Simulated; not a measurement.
## Electronic structure of CH5AlO···H (doublet) in real space

The calculation's input:

```
crystal:
  periodic: [false, false, false]
  atoms:
    - { symbol: Al, position_ang: [0.0, 0.0, 0.0] }
    - { symbol: H, position_ang: [0.0, 0.0, 1.81] }
    - { symbol: O, position_ang: [1.5415, 0.0, -0.89] }
    - { symbol: H, position_ang: [1.8414, -0.9519, -1.0449] }
    - { symbol: C, position_ang: [-1.706, 0.0, -0.985] }
    - { symbol: H, position_ang: [-2.2662, -0.9305, -0.7558] }
    - { symbol: H, position_ang: [-2.3102, 0.8797, -0.6796] }
    - { symbol: H, position_ang: [-1.5043, 0.0508, -2.0753] }
    - { symbol: H, position_ang: [0.0, 0.0, 2.77] }
magnetization:
  spin_polarized: true
  initial_magnetization: 1
basis:
  gaussian: { orbitals: def2-SVP }
hamiltonian:
  xc: pbe0
relax:
  f_tol: 0.15
  max_steps: 25
  restrain:
    - { distance: [1, 8], at: 1.86, k: 30.0 }
    - { distance: [0, 1], at: 1.56, k: 30.0 }
output:
  orbitals: {}
```

Run with:

```sh
dft run input.yaml --threads 2 --pin off --max-ram 3072MiB --backend cpu --events-out ev --progress --plain --runs-dir out
```

The fields are those of the run's last geometry, not of the input's.

Theory: UKS PBE0/def2-SVP.

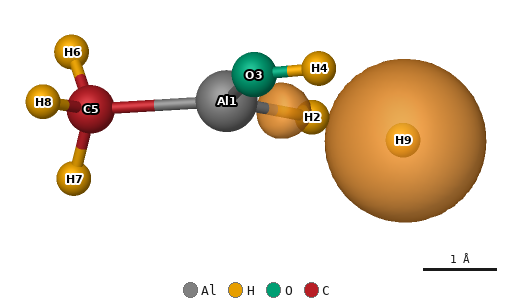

Figure 1. Isosurfaces of the spin density (α minus β) at +0.03 (orange) and −0.03 e/Å³ (purple), seen from one side.

Where is the unpaired spin?

The unpaired spin (1 electron) lies mostly on H9 (about 0.9), in electrons by Hirshfeld's partition. Only one sign reaches the isovalue.

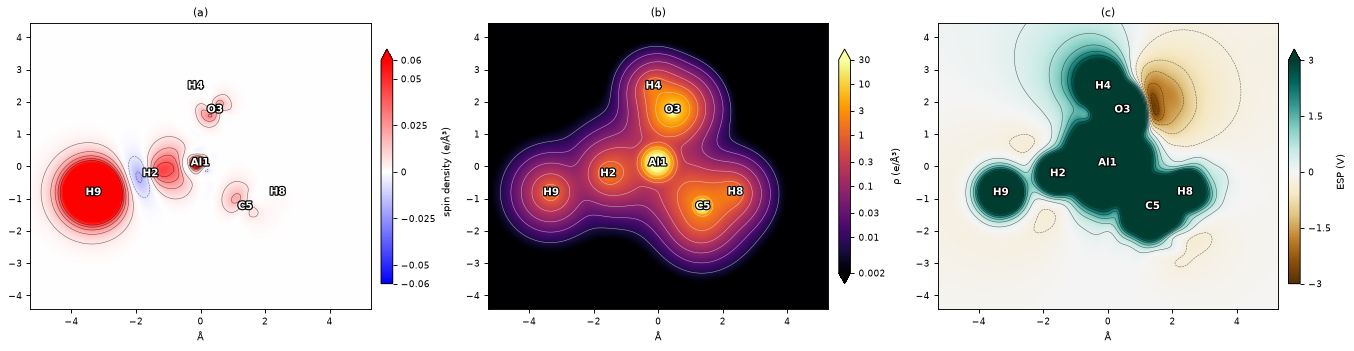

Figure 2. (a) spin density; (b) electron density; (c) molecular electrostatic potential on the plane of atoms H2, Al1 and C5.

Interpret the plot.

The plane passes through Al, H, O and C nuclei.
H2···H9 (1.86 Å): the density falls to about 0.13 e/Å³ on the way.
Al–O (1.71 Å): ρ is about 0.82 e/Å³ halfway.
C–Al (1.94 Å): ρ at the midpoint is about 0.73 e/Å³.
O–H (0.96 Å): ρ is about 3.6 e/Å³ halfway.
C–H (1.10 Å): ρ is about 1.9 e/Å³ halfway.

Outside the dense part of the complex the potential is most negative (−2.3 V) near O3.

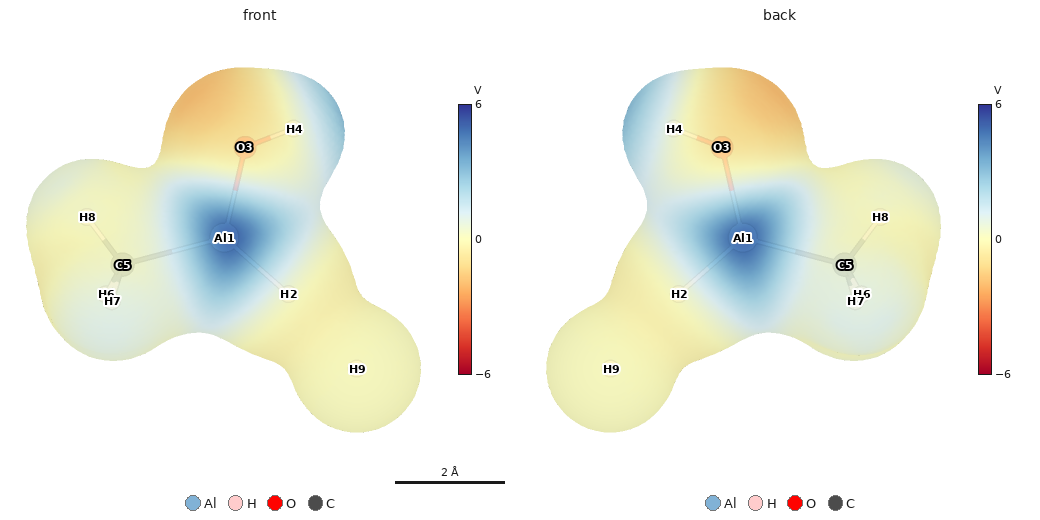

Figure 3. The electrostatic potential painted on the density surface at 0.004 e/bohr³, seen from the front and from behind; red is negative and blue positive.

Describe the electrostatic potential map.

The most negative region (about −1.9 V, or −44 kcal/mol for a unit charge) lies over O3, the most positive (about +4.9 V, or +113 kcal/mol for a unit charge) over Al1. O3 is a likely acceptor of a hydrogen bond.

Cost: the PBE0/def2-SVP relaxation behind this (9 atoms in its input) took 19 s on 2 threads of Arm Neoverse V2, with a peak memory of 0.17 GiB. The host was shared, and the program was a development build.
